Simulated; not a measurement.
# Correcting a cheap level on molecular compounds of Zr

The vertical ionisation energy (cation less neutral) in eV of 8 molecular compounds of Zr: x at PBE0-D4/def2-TZVPP, y at CCSD(T)/def2-TZVPP. Shapes, held fixed at every level: PBE0-D4/def2-TZVP. Flexible molecules stand in one conformer, not always the lowest. Programs: an electronic-structure code.

| molecule | x (eV) | y (eV) |
| --- | --- | --- |
| C3H9Cl2NOZr (SMILES CC[N](C)[Zr]([OH])([Cl])[Cl]) | 8.58 | 8.78 |
| C2H6F2INZr (SMILES C[N](C)[Zr]([F])([F])[I]) | 8.78 | 9.05 |
| C2H7ClFNSZr (SMILES C[N](C)[Zr]([F])([SH])[Cl]) | 9.04 | ? |
| Zr(CH3)(NH2)2Cl | 9.21 | 9.60 |
| Zr(CH3)(OH)I2 | 9.35 | 9.63 |
| ZrI4 (SMILES [I][Zr]([I])([I])[I]) | 9.38 | 9.65 |
| Zr(SH)3Cl | 9.69 | 10.04 |
| C2H6ClFO2Zr (SMILES CC[O][Zr]([OH])([F])[Cl]) | 10.40 | 10.91 |

Task: Fit y = c + s·x to the known rows and predict y for C2H7ClFNSZr.

Result: 
1. Means of the 7 rows: x = 9.3414, y = 9.666.
2. Σ(Δx)² = 2.1559, Σ(Δx·Δy) = 2.4754, so the slope is 2.4754/2.1559 = 1.1482.
3. Intercept: 9.666 − (1.1482) × 9.3414 = -1.060. The largest residual of the fit is 0.085.
4. C2H7ClFNSZr: -1.060 + 1.1482 × 9.04 = 9.32 eV.

CCSD(T)/def2-TZVPP gives 9.25 eV, so the prediction is off by +0.07 eV, within the largest residual. Uncorrected, PBE0-D4/def2-TZVPP misses it by -0.21 eV, and the other rows by 0.32 on average. The line overshoots: the miss goes from -0.21 to +0.07. Left out in turn, the other rows are missed by 0.06 eV on average, so much of the error is systematic among these molecules. Cations run unrestricted. For atoms past krypton def2 sets carry core potentials with scalar relativity. Outer-core shells of I, Zr are correlated, in sets that cover them unevenly.

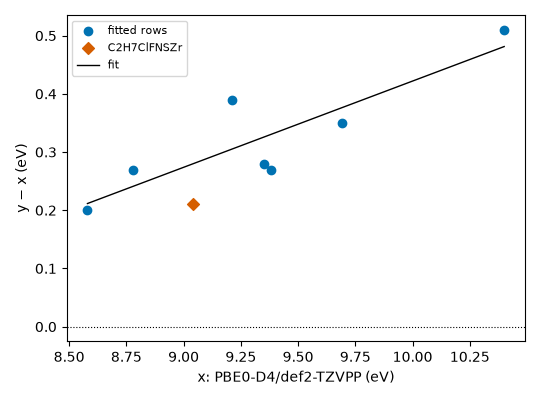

The correction y − x against x, with the fitted line and the withheld molecule.

Wall times with 5 to 17 atoms in the input: PBE0-D4/def2-TZVPP single point (8 runs), 2 to 11 s each on 2 to 4 threads, plus one NVIDIA H100 GPU for 7 of the runs; CCSD(T)/def2-TZVPP single point (8 runs), 4.5 to 50 s each on one NVIDIA H100 GPU, with 2 to 4 threads. They ran on 2 to 4 threads of AMD EPYC 7R13 (where recorded), plus one NVIDIA H100 GPU for 15 of the runs. The times give a sense of scale, and aren't a controlled comparison. Some hosts and some GPUs were shared, and the program was a development build.
